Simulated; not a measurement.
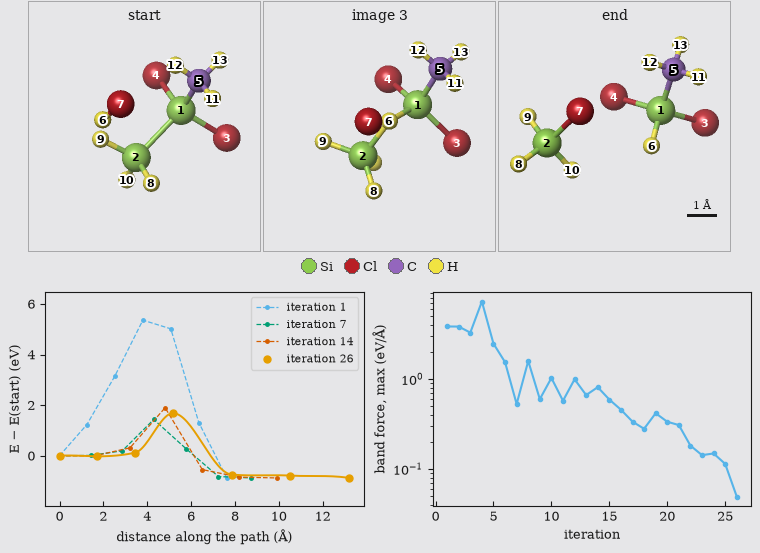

NEB run on CH$_{7}$Cl$_{3}$Si$_{2}$. Images are numbered from 0 (start) to 6 (end). The plot follows the band through its iterations. The picture is a ball-and-stick view, seen from a free direction.

Theory: RKS PBE0-D4/def2-SVP. Settings: 5 movable images; climbing image.

**Judge this run.**

The run is converged, with reservations. The band converged in 26 iterations. The largest component of the band force went from 3.9 to 0.049 eV/Å. The climbing image converged on the top of the path. The largest force component is 0.24 eV/Å at the start and 0.32 eV/Å at the end; unless such forces sit on atoms held in place, that end is no minimum, and the barrier measured from it can be far off. The first iteration put the highest image at 5.36 eV. The highest point, image 3, lies 1.68 eV above the start and 2.56 eV above the end; the end is at −0.88 eV relative to the start.

The run behind this (13 atoms in its input) took 7.2 min of wall time on 4 threads of AMD EPYC 7R13. Launch command: `dft run in.yaml --threads 4 --pin off --events-out ev --progress --plain --max-ram 46080MiB --backend cpu`. The host was shared, so the time is rough. The program was a development build.
